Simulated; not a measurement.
# Ag wire along [100], 12 atoms a period: bands along the axis

What gap, if any, does the Ag wire along [100], 12 atoms a period have, and how many channels would it open?

Main program and level: unnamed code; DFT PBE, plane waves, PAW; relaxation of a wire's period; PAW set soft_1, in the first sound run; inputs show where later runs differ.

## 1. The structure

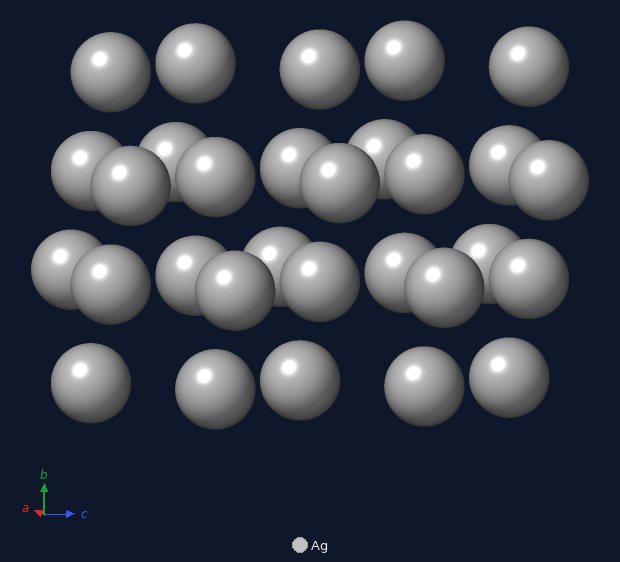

The cell as given, from the side, with the c axis across the page (silver light grey). 1×1×2 cells are drawn. Some periodic images of atoms are drawn too.

The cell holds 12 atoms: 12 Ag. Cell: a = 13.025 Å, b = 13.025 Å, c = 4.150 Å, α = 90.0°, β = 90.0°, γ = 90.0°. Vacuum lies along a and b. The structure's axis is c.

## 2. The relaxed wire

Band widths follow the bond lengths, so the wire is relaxed first. The atoms and the third cell vector are free; the box across stays fixed as vacuum. A Fermi-Dirac smearing is set since the result may be a metal. The pressure printed is a third of the stress's trace over the whole box, vacuum included; only the stress along the axis is relaxed.

Input file input.yaml:

```yaml
crystal:
  lattice:
    - [13.025, 0.0, 0.0]
    - [0.0, 13.025, 0.0]
    - [0.0, 0.0, 4.15]
  atoms:
    - { symbol: Ag, position: [0.261036468, 0.579654511, 0.0] }
    - { symbol: Ag, position: [0.420345489, 0.420345489, 0.0] }
    - { symbol: Ag, position: [0.420345489, 0.738963532, 0.0] }
    - { symbol: Ag, position: [0.579654511, 0.261036468, 0.0] }
    - { symbol: Ag, position: [0.579654511, 0.579654511, 0.0] }
    - { symbol: Ag, position: [0.738963532, 0.420345489, 0.0] }
    - { symbol: Ag, position: [0.261036468, 0.420345489, 0.5] }
    - { symbol: Ag, position: [0.420345489, 0.261036468, 0.5] }
    - { symbol: Ag, position: [0.420345489, 0.579654511, 0.5] }
    - { symbol: Ag, position: [0.579654511, 0.420345489, 0.5] }
    - { symbol: Ag, position: [0.579654511, 0.738963532, 0.5] }
    - { symbol: Ag, position: [0.738963532, 0.579654511, 0.5] }
kpoints:
  mp_grid: { grid: [1, 1, 20] }
scf:
  occupations: { method: fermi_dirac, width: 0.05 }
hamiltonian:
  xc: pbe
  pseudopotentials: { kind: paw, paw: { folder: soft_1 } }
relax:
  cell: { fix: [a, b, alpha, beta, gamma] }
  max_steps: 45
  f_tol: 0.03
```

Run with:

```console
> dft run input.yaml --threads 4 --pin off --max-ram 16384MiB --backend cpu --events-out ev --progress --plain --runs-dir out
```

Numbers of over 12 decimals in the logs are rounded to 6 here.

Output:

```text
Engine: dft, aarch64-unknown-linux-gnu
Pseudopotentials: kind: paw
Pseudopotential: Ag, paw, valence charge 19, recommended cutoff 420 eV (normal), soft_1/Ag.paw
Functional definition: PBE
  parameter kappa = 0.804
  parameter beta = 0.066725
  exchange = pbe_x(kappa = kappa, mu = beta*pi^2/3)
  correlation = pbe_c(beta = beta)
Crystal: 12 atoms, lattice volume = 704.050 Å³
Basis set: ecut = 420 eV, 13677 PW (Γ), exchange–correlation on 180×180×60 points (8 copies of the dense FFT grid, shifted against one another)
Bands: 137, of which v1, the nominal top of the filled ones, is band 114 counted from 1 (113 counted from 0)
Symmetry: 16 space group operations
Space group: P42/mcm (ITA 132), of the structure as read, at distance tolerance 8.9e-5 Å
k-points: 11 of 20
Non-local potential: Ag, projectors of the file, l = 0: 3, l = 1: 2, l = 2: 2, l = 3: 1
PAW form: soft (Blöchl's): semilocal exchange-correlation on the pseudo side does not see the compensation charge
PAW one-centre angular grid: Ag, 590 points (default); XC on 64 Gauss nodes
Initial density: superposition of atomic densities (neutral atoms: chi_scale 0, normalization atom)
Initial wavefunctions: pseudopotential atomic-orbital guess
Functional: x = pbe(κ = 0.804, μ = 0.219515), c = pbe(β = 0.066725)
SCF iter   1: F=—  HF=-91082.941363 eV  |F-HF|=—  |Δ(HF+E_count)|=         —  Δρ=2.65e-2  dr2=7.54e0  ethr=3.10e-3  ⟨swp⟩=6.5  Hψ=5740  notcnv=0  defer=54
preconditioner: auto → LDOS  [metal: Δε(μ)=0.053 eV  Ē_g=7.453 eV  σ=0.050 eV  W_gap=0.25  n_scr=142 (ndim 8)  ℏωp=16.1 eV  f_vac=0.593  D(μ)=3.30/eV (n_scr^D=8)  β→1.0]
SCF iter   2: F=—  HF=-91084.574497 eV  |F-HF|=—  |Δ(HF+E_count)|=    1.63e0  Δρ=4.12e-2  dr2=1.17e1  ethr=3.10e-3  ⟨swp⟩=3.0  Hψ=3238  notcnv=0  defer=144
SCF iter   3: F=—  HF=-91081.096330 eV  |F-HF|=—  |Δ(HF+E_count)|=    3.48e0  Δρ=7.92e-3  dr2=3.96e-1  ethr=3.10e-3  ⟨swp⟩=2.2  Hψ=2914  notcnv=0  defer=143
SCF iter   4: F=—  HF=-91081.001731 eV  |F-HF|=—  |Δ(HF+E_count)|=   9.46e-2  Δρ=1.63e-3  dr2=1.89e-2  ethr=1.74e-4  ⟨swp⟩=2.8  Hψ=2687  notcnv=0  defer=143
SCF iter   5: F=—  HF=-91080.997836 eV  |F-HF|=—  |Δ(HF+E_count)|=   3.90e-3  Δρ=4.20e-4  dr2=1.27e-3  ethr=8.28e-6  ⟨swp⟩=2.0  Hψ=2602  notcnv=0  defer=143
SCF iter   6: F=—  HF=-91080.998179 eV  |F-HF|=—  |Δ(HF+E_count)|=   3.43e-4  Δρ=1.55e-4  dr2=2.72e-4  ethr=5.55e-7  ⟨swp⟩=2.0  Hψ=2092  notcnv=0  defer=143
SCF iter   7: F=—  HF=-91080.998168 eV  |F-HF|=—  |Δ(HF+E_count)|=   1.08e-5  Δρ=4.17e-5  dr2=1.10e-5  ethr=1.19e-7  ⟨swp⟩=2.0  Hψ=2036  notcnv=0  defer=143
SCF iter   8: F=—  HF=-91080.998419 eV  |F-HF|=—  |Δ(HF+E_count)|=   2.51e-4  Δρ=1.14e-5  dr2=9.21e-7  ethr=4.84e-9  ⟨swp⟩=2.0  Hψ=2152  notcnv=0  defer=143
SCF iter   9: F=—  HF=-91080.998420 eV  |F-HF|=—  |Δ(HF+E_count)|=   1.17e-6  Δρ=3.65e-6  dr2=1.78e-7  ethr=4.39e-11  ⟨swp⟩=5.0  Hψ=5479  notcnv=0
SCF iter  10: F=-91080.998420 eV  HF=-91080.998420 eV  |F-HF|=5.63e-9  |Δ(HF+E_count)|=   1.40e-9  Δρ=1.24e-6  dr2=9.75e-9  ethr=4.39e-11  ⟨swp⟩=4.0  Hψ=4656  notcnv=0
SCF 1 converged in 10 iterations: F = -91080.998420 eV  dr2 = 9.75e-9
  greatest PAW one-centre occupation: 1.001 electrons in one spin orbital (limit 2), on the Ag atom at site 4 (counted from 0), in its partial waves of l = 0
relax step   1: F+E_penalty+E_count = -91080.99842045 eV  Δ(F+E_penalty+E_count) = +0.000e0 eV  max|allowed force component| = 3.697e-1 eV/Å  Δτ_max = 0.0000 Å  P = -1.351 GPa  Ω = 704.050 Å³  fix = [a, b, alpha, beta, gamma]  reactions: a -1.169, b -1.169 GPa  (10 SCF iters, dr2 threshold 1.00e-7 eV, accepted)
Crystal: 12 atoms, lattice volume = 682.572 Å³
Basis set: ecut = 420 eV, 13365 PW (Γ), exchange–correlation on 180×180×60 points (8 copies of the dense FFT grid, shifted against one another)
Initial density: handed on by an earlier stage of this run
Initial wavefunctions: those handed on with the density
iter 1 solved again at ethr=4.18e-5 eV; its pass at ethr=3.10e-3 eV (dr2=9.54e-2 eV) is discarded
SCF iter   1: F=—  HF=-91081.274704 eV  |F-HF|=—  |Δ(HF+E_count)|=         —  Δρ=3.64e-3  dr2=9.64e-2  ethr=4.18e-5  ⟨swp⟩=3.9  Hψ=7249  notcnv=0
preconditioner: auto → LDOS  [metal: Δε(μ)=0.152 eV  Ē_g=7.838 eV  σ=0.050 eV  W_gap=0.46  n_scr=142 (ndim 8)  ℏωp=16.3 eV  f_vac=0.607  D(μ)=2.83/eV (n_scr^D=8)  β→1.0]
SCF iter   2: F=—  HF=-91081.304597 eV  |F-HF|=—  |Δ(HF+E_count)|=   2.99e-2  Δρ=5.47e-3  dr2=1.93e-1  ethr=4.18e-5  ⟨swp⟩=2.4  Hψ=2977  notcnv=0
SCF iter   3: F=—  HF=-91081.251769 eV  |F-HF|=—  |Δ(HF+E_count)|=   5.28e-2  Δρ=1.10e-3  dr2=7.65e-3  ethr=4.18e-5  ⟨swp⟩=2.0  Hψ=2567  notcnv=0  defer=144
SCF iter   4: F=—  HF=-91081.250115 eV  |F-HF|=—  |Δ(HF+E_count)|=   1.65e-3  Δρ=1.60e-4  dr2=2.37e-4  ethr=3.36e-6  ⟨swp⟩=2.3  Hψ=2381  notcnv=0  defer=144
SCF iter   5: F=—  HF=-91081.250318 eV  |F-HF|=—  |Δ(HF+E_count)|=   2.03e-4  Δρ=3.62e-5  dr2=8.16e-6  ethr=1.04e-7  ⟨swp⟩=2.0  Hψ=2440  notcnv=0  defer=144
SCF iter   6: F=-91081.250320 eV  HF=-91081.250321 eV  |F-HF|=3.99e-7  |Δ(HF+E_count)|=   3.07e-6  Δρ=1.19e-5  dr2=8.69e-7  ethr=5.26e-10  ⟨swp⟩=5.0  Hψ=5514  notcnv=0
SCF 2 converged in 6 iterations: F = -91081.250320 eV  dr2 = 8.69e-7
  greatest PAW one-centre occupation: 1.001 electrons in one spin orbital (limit 2), on the Ag atom at site 9 (counted from 0), in its partial waves of l = 0
relax step   2: F+E_penalty+E_count = -91081.25032041 eV  Δ(F+E_penalty+E_count) = -2.519e-1 eV  max|allowed force component| = 1.500e-1 eV/Å  Δτ_max = 0.1061 Å  P = +0.398 GPa  Ω = 682.572 Å³  energy of the carried Pulay correction = +3.229e-3 eV  fix = [a, b, alpha, beta, gamma]  reactions: a +0.494, b +0.494 GPa  (6 SCF iters, dr2 threshold 1.20e-6 eV, accepted)
Crystal: 12 atoms, lattice volume = 680.116 Å³
Basis set: ecut = 420 eV, 13317 PW (Γ), exchange–correlation on 180×180×60 points (8 copies of the dense FFT grid, shifted against one another)
iter 1 solved again at ethr=5.15e-6 eV; its pass at ethr=3.10e-3 eV (dr2=1.17e-2 eV) is discarded
SCF iter   1: F=—  HF=-91081.291367 eV  |F-HF|=—  |Δ(HF+E_count)|=         —  Δρ=1.30e-3  dr2=1.16e-2  ethr=5.15e-6  ⟨swp⟩=3.5  Hψ=7215  notcnv=0
preconditioner: auto → LDOS  [metal: Δε(μ)=0.086 eV  Ē_g=7.860 eV  σ=0.050 eV  W_gap=0.37  n_scr=142 (ndim 8)  ℏωp=16.4 eV  f_vac=0.600  D(μ)=2.82/eV (n_scr^D=8)  β→1.0]
SCF iter   2: F=—  HF=-91081.293794 eV  |F-HF|=—  |Δ(HF+E_count)|=   2.43e-3  Δρ=1.42e-3  dr2=2.24e-2  ethr=5.10e-6  ⟨swp⟩=2.0  Hψ=2880  notcnv=0
SCF iter   3: F=—  HF=-91081.288394 eV  |F-HF|=—  |Δ(HF+E_count)|=   5.40e-3  Δρ=2.22e-4  dr2=3.03e-4  ethr=5.10e-6  ⟨swp⟩=2.0  Hψ=2481  notcnv=0
SCF iter   4: F=—  HF=-91081.288593 eV  |F-HF|=—  |Δ(HF+E_count)|=   1.99e-4  Δρ=1.55e-4  dr2=1.56e-4  ethr=1.33e-7  ⟨swp⟩=2.0  Hψ=2498  notcnv=0
SCF iter   5: F=—  HF=-91081.288556 eV  |F-HF|=—  |Δ(HF+E_count)|=   3.76e-5  Δρ=1.71e-5  dr2=1.70e-6  ethr=6.85e-8  ⟨swp⟩=2.0  Hψ=2202  notcnv=0
SCF iter   6: F=-91081.288556 eV  HF=-91081.288557 eV  |F-HF|=3.32e-7  |Δ(HF+E_count)|=   1.12e-6  Δρ=8.56e-6  dr2=5.25e-7  ethr=5.26e-10  ⟨swp⟩=4.9  Hψ=5109  notcnv=0
SCF 3 converged in 6 iterations: F = -91081.288556 eV  dr2 = 5.25e-7
relax step   3: F+E_penalty+E_count = -91081.28855629 eV  Δ(F+E_penalty+E_count) = -3.824e-2 eV  max|allowed force component| = 2.175e-2 eV/Å  Δτ_max = 0.0459 Å  P = -0.144 GPa  Ω = 680.116 Å³  energy of the carried Pulay correction = +3.608e-3 eV  fix = [a, b, alpha, beta, gamma]  reactions: a -0.090, b -0.090 GPa  (6 SCF iters, dr2 threshold 1.20e-6 eV, accepted)
Crystal: 12 atoms, lattice volume = 673.924 Å³
Basis set: ecut = 420 eV, 13205 PW (Γ), exchange–correlation on 180×180×60 points (8 copies of the dense FFT grid, shifted against one another)
iter 1 solved again at ethr=7.25e-7 eV; its pass at ethr=3.10e-3 eV (dr2=1.65e-3 eV) is discarded
SCF iter   1: F=—  HF=-91081.298610 eV  |F-HF|=—  |Δ(HF+E_count)|=         —  Δρ=4.33e-4  dr2=1.65e-3  ethr=7.25e-7  ⟨swp⟩=2.9  Hψ=7281  notcnv=0
preconditioner: auto → LDOS  [metal: Δε(μ)=0.108 eV  Ē_g=7.855 eV  σ=0.050 eV  W_gap=0.48  n_scr=142 (ndim 8)  ℏωp=16.4 eV  f_vac=0.597  D(μ)=2.38/eV (n_scr^D=8)  β→1.0]
SCF iter   2: F=—  HF=-91081.299098 eV  |F-HF|=—  |Δ(HF+E_count)|=   4.88e-4  Δρ=5.74e-4  dr2=3.13e-3  ethr=7.25e-7  ⟨swp⟩=2.1  Hψ=2689  notcnv=0
SCF iter   3: F=—  HF=-91081.298214 eV  |F-HF|=—  |Δ(HF+E_count)|=   8.84e-4  Δρ=8.73e-5  dr2=7.29e-5  ethr=7.25e-7  ⟨swp⟩=2.4  Hψ=2506  notcnv=0
SCF iter   4: F=—  HF=-91081.298375 eV  |F-HF|=—  |Δ(HF+E_count)|=   1.60e-4  Δρ=5.28e-5  dr2=2.30e-5  ethr=3.20e-8  ⟨swp⟩=2.0  Hψ=2234  notcnv=0
SCF iter   5: F=—  HF=-91081.298370 eV  |F-HF|=—  |Δ(HF+E_count)|=   4.65e-6  Δρ=7.30e-6  dr2=3.10e-7  ethr=1.01e-8  ⟨swp⟩=2.0  Hψ=2226  notcnv=0
SCF iter   6: F=-91081.298370 eV  HF=-91081.298370 eV  |F-HF|=4.83e-8  |Δ(HF+E_count)|=   3.23e-7  Δρ=3.43e-6  dr2=7.20e-8  ethr=6.97e-11  ⟨swp⟩=4.6  Hψ=5201  notcnv=0
SCF 4 converged in 6 iterations: F = -91081.298370 eV  dr2 = 7.20e-8
relax step   4: F+E_penalty+E_count = -91081.29837019 eV  Δ(F+E_penalty+E_count) = -9.814e-3 eV  max|allowed force component| = 1.895e-2 eV/Å  Δτ_max = 0.0151 Å  P = -0.125 GPa  Ω = 673.924 Å³  energy of the carried Pulay correction = +4.573e-3 eV  fix = [a, b, alpha, beta, gamma]  reactions: a -0.101, b -0.101 GPa  (6 SCF iters, dr2 threshold 1.59e-7 eV, accepted)
Crystal: 12 atoms, lattice volume = 664.154 Å³
Basis set: ecut = 420 eV, 13061 PW (Γ), exchange–correlation on 180×180×60 points (8 copies of the dense FFT grid, shifted against one another)
iter 1 solved again at ethr=1.91e-6 eV; its pass at ethr=3.10e-3 eV (dr2=4.35e-3 eV) is discarded
SCF iter   1: F=—  HF=-91081.306848 eV  |F-HF|=—  |Δ(HF+E_count)|=         —  Δρ=6.76e-4  dr2=4.32e-3  ethr=1.91e-6  ⟨swp⟩=2.5  Hψ=6934  notcnv=0
preconditioner: auto → LDOS  [insulator: Δε(μ)=0.130 eV  Ē_g=7.873 eV  σ=0.050 eV  W_gap=0.57  n_scr=142 (ndim 8)  ℏωp=16.6 eV  f_vac=0.593  D(μ)=2.24/eV (n_scr^D=8)  ε∞_Penn≈5.4  β→1.0]
SCF iter   2: F=—  HF=-91081.308315 eV  |F-HF|=—  |Δ(HF+E_count)|=   1.47e-3  Δρ=9.70e-4  dr2=8.86e-3  ethr=1.89e-6  ⟨swp⟩=2.0  Hψ=2904  notcnv=0
SCF iter   3: F=—  HF=-91081.305890 eV  |F-HF|=—  |Δ(HF+E_count)|=   2.42e-3  Δρ=2.03e-4  dr2=4.09e-4  ethr=1.89e-6  ⟨swp⟩=2.2  Hψ=2291  notcnv=0
SCF iter   4: F=—  HF=-91081.305826 eV  |F-HF|=—  |Δ(HF+E_count)|=   6.36e-5  Δρ=8.86e-5  dr2=6.38e-5  ethr=1.79e-7  ⟨swp⟩=2.0  Hψ=2233  notcnv=0
SCF iter   5: F=—  HF=-91081.305887 eV  |F-HF|=—  |Δ(HF+E_count)|=   6.13e-5  Δρ=1.11e-5  dr2=8.10e-7  ethr=2.80e-8  ⟨swp⟩=2.0  Hψ=2227  notcnv=0
SCF iter   6: F=—  HF=-91081.305888 eV  |F-HF|=—  |Δ(HF+E_count)|=   5.92e-7  Δρ=6.46e-6  dr2=2.60e-7  ethr=3.55e-10  ⟨swp⟩=2.5  Hψ=2984  notcnv=0
SCF iter   7: F=-91081.305888 eV  HF=-91081.305888 eV  |F-HF|=8.15e-10  |Δ(HF+E_count)|=   4.16e-8  Δρ=2.17e-6  dr2=2.26e-8  ethr=3.30e-11  ⟨swp⟩=3.0  Hψ=5830  notcnv=0
SCF 5 converged in 7 iterations: F = -91081.305888 eV  dr2 = 2.26e-8
relax step   5: F+E_penalty+E_count = -91081.30588794 eV  Δ(F+E_penalty+E_count) = -7.518e-3 eV  max|allowed force component| = 1.940e-3 eV/Å  Δτ_max = 0.0226 Å  P = -0.064 GPa  Ω = 664.154 Å³  energy of the carried Pulay correction = +6.126e-3 eV  fix = [a, b, alpha, beta, gamma]  reactions: a -0.094, b -0.094 GPa  (7 SCF iters, dr2 threshold 7.53e-8 eV, accepted)
Basis set: ecut = 420 eV, 13061 PW (Γ), exchange–correlation on 180×180×54 points (8 copies of the dense FFT grid, shifted against one another)
Initial wavefunctions: pseudopotential atomic-orbital guess (no wavefunctions were taken with the density)
iter 1 solved again at ethr=3.26e-7 eV; its pass at ethr=3.10e-3 eV (dr2=7.44e-4 eV) is discarded
SCF iter   1: F=—  HF=-91081.299184 eV  |F-HF|=—  |Δ(HF+E_count)|=         —  Δρ=1.08e-4  dr2=1.14e-5  ethr=3.26e-7  ⟨swp⟩=4.8  Hψ=10443  notcnv=0
preconditioner: auto → LDOS  [insulator: Δε(μ)=0.132 eV  Ē_g=7.872 eV  σ=0.050 eV  W_gap=0.57  n_scr=142 (ndim 8)  ℏωp=16.6 eV  f_vac=0.593  D(μ)=2.22/eV (n_scr^D=8)  ε∞_Penn≈5.4  β→1.0]
SCF iter   2: F=—  HF=-91081.299329 eV  |F-HF|=—  |Δ(HF+E_count)|=   1.45e-4  Δρ=6.98e-5  dr2=2.52e-5  ethr=4.98e-9  ⟨swp⟩=2.5  Hψ=3079  notcnv=0
SCF iter   3: F=—  HF=-91081.299323 eV  |F-HF|=—  |Δ(HF+E_count)|=   5.63e-6  Δρ=3.78e-5  dr2=8.35e-6  ethr=4.98e-9  ⟨swp⟩=2.0  Hψ=2762  notcnv=0
SCF iter   4: F=—  HF=-91081.299321 eV  |F-HF|=—  |Δ(HF+E_count)|=   2.22e-6  Δρ=1.24e-5  dr2=8.85e-7  ethr=3.66e-9  ⟨swp⟩=2.0  Hψ=2100  notcnv=0
SCF iter   5: F=—  HF=-91081.299321 eV  |F-HF|=—  |Δ(HF+E_count)|=   2.53e-7  Δρ=2.38e-6  dr2=3.35e-8  ethr=3.88e-10  ⟨swp⟩=2.0  Hψ=2197  notcnv=0
SCF iter   6: F=—  HF=-91081.299321 eV  |F-HF|=—  |Δ(HF+E_count)|=   9.49e-9  Δρ=1.81e-7  dr2=1.75e-10  ethr=1.47e-11  ⟨swp⟩=2.0  Hψ=2714  notcnv=0
SCF iter   7: F=-91081.299321 eV  HF=-91081.299321 eV  |F-HF|=0.00e0  |Δ(HF+E_count)|=    0.00e0  Δρ=5.34e-8  dr2=1.92e-11  ethr=1.00e-12  ⟨swp⟩=5.0  Hψ=5377  notcnv=0
SCF 6 converged in 7 iterations: F = -91081.299321 eV  dr2 = 1.92e-11
relax step   6: F+E_penalty+E_count = -91081.29932071 eV  Δ(F+E_penalty+E_count) = +6.567e-3 eV  max|allowed force component| = 1.579e-3 eV/Å  Δτ_max = 0.0000 Å  P = -0.061 GPa  Ω = 664.154 Å³  fix = [a, b, alpha, beta, gamma]  reactions: a -0.090, b -0.090 GPa  stress off target by 2.37e-3 GPa on what of the cell is left free  SCF on the basis re-selected at this cell (its energy is not comparable with the rows above)  (7 SCF iters)
basis re-selected at this cell: Δ(F+E_penalty+E_count) = +6.567e-3 eV, ΔP = +0.003 GPa vs the last step (what re-selecting the basis moved, of the pressure what is left beyond the Pulay correction that the steps carried, after the strain that the cell walked since its last selection, with what the two solves' SCF thresholds leave and, on support functions, any second-order correction that the steps lacked; it is no measure of the basis error at this ecutwfc). The dense FFT grid was sized anew with the basis: this SCF ran on 90×90×27 points, the steps before it on 90×90×30, so part of this shift can come from that change (see relax.cell in the input reference). [rest of the remark cut]
SCF converged after 7 iterations
Free energy (F): -91081.299321 eV
Harris-Foulkes:  -91081.299321 eV  (|F-HF|=0.00e0)
Internal energy: -91081.278753 eV  (E = F + TS)
E sigma→0 (E₀):  -91081.289037 eV
Entropy (-TS):   -0.020567 eV (-1.714 meV/atom)
Fermi energy:    2.735242 eV
--- Per-component energies (eV) ---
  E_band       = -6110.574468
  E_kinetic    = 5615.831740
  E_local      = -129506.169980  (includes V_loc(G=0)·N_el)
  E_nonlocal   = 387.529247
  E_hartree    = 62908.815262
  E_xc         = -1897.226922
  E_vxc        = -2399.295020  (∫ρ·V_xc dr)
  E_paw        = -47478.526436  (= ΣΔE_a)
  E_vpaw       = -6026.104359  (= ΣTr[D̂ρ^β])
  E_aug_tail   = 0.004482  (compensation charges beyond the density's cutoff)
  E_ewald      = 18888.463853
  E_smearing   = -0.020567  (= −TS)
  E_closure    = -0.000000  (closes the sum)
  Σ components = -91081.299321   (vs F -91081.299321, Δ=0.00e0)
--- Forces (eV/Å), atoms counted from 1 ---
  atom   1  Ag    -0.00131473    -0.00052135     0.00000000
  atom   2  Ag    -0.00157898    -0.00157898     0.00000000
  atom   3  Ag     0.00052135     0.00131473     0.00000000
  atom   4  Ag    -0.00052135    -0.00131473     0.00000000
  atom   5  Ag     0.00157898     0.00157898     0.00000000
  atom   6  Ag     0.00131473     0.00052135     0.00000000
  atom   7  Ag    -0.00131473     0.00052135     0.00000000
  atom   8  Ag     0.00052135    -0.00131473     0.00000000
  atom   9  Ag    -0.00157898     0.00157898     0.00000000
  atom  10  Ag     0.00157898    -0.00157898     0.00000000
  atom  11  Ag    -0.00052135     0.00131473     0.00000000
  atom  12  Ag     0.00131473    -0.00052135     0.00000000
  max |Σ_I F_I| component: 7.59e-19 eV/Å
--- Stress (GPa, compression-positive) ---
       -0.090157       0.000000       0.000000
        0.000000      -0.090157       0.000000
        0.000000       0.000000      -0.002367
  P = ⅓ Tr σ = -0.0609 GPa (-0.609 kbar)
--- Relaxed structure (5 steps of the walk, 5 accepted, 1 SCFs on fresh bases) ---
  F+E_penalty+E_count = -91081.29932071 eV   max|allowed force component| = 1.579e-3 eV/Å   (the final SCF, on the basis selected at the relaxed cell)
  cell:  # Å, volume = 664.1539 Å³
    - [13.025, 0.0, 0.0]
    - [0.0, 13.025, 0.0]
    - [0.0, 0.0, 3.914833]
  atoms:
    - { symbol: Ag, position: [0.262686, 0.579025, 0.0] }
    - { symbol: Ag, position: [0.418163, 0.418163, 0.0] }
    - { symbol: Ag, position: [0.420975, 0.737314, 0.0] }
    - { symbol: Ag, position: [0.579025, 0.262686, 0.0] }
    - { symbol: Ag, position: [0.581837, 0.581837, 0.0] }
    - { symbol: Ag, position: [0.737314, 0.420975, 0.0] }
    - { symbol: Ag, position: [0.262686, 0.420975, 0.5] }
    - { symbol: Ag, position: [0.420975, 0.262686, 0.5] }
    - { symbol: Ag, position: [0.418163, 0.581837, 0.5] }
    - { symbol: Ag, position: [0.581837, 0.418163, 0.5] }
    - { symbol: Ag, position: [0.579025, 0.737314, 0.5] }
    - { symbol: Ag, position: [0.737314, 0.579025, 0.5] }
```

Wall time 81 s (4 threads of Arm Neoverse V2, shared host); peak memory 2.2 GiB.

(Part 1 of 2 ends here.)

[Logs are printed without paths, hosts, clocks, repeated set-up lines and the standing remarks that a program may print on its own settings, such as how far it seeks lower states.]

[Hosts, paths, dates, database ids (printed as entryN), source tags and the programs' standing remarks are cut or masked in the printed files.]
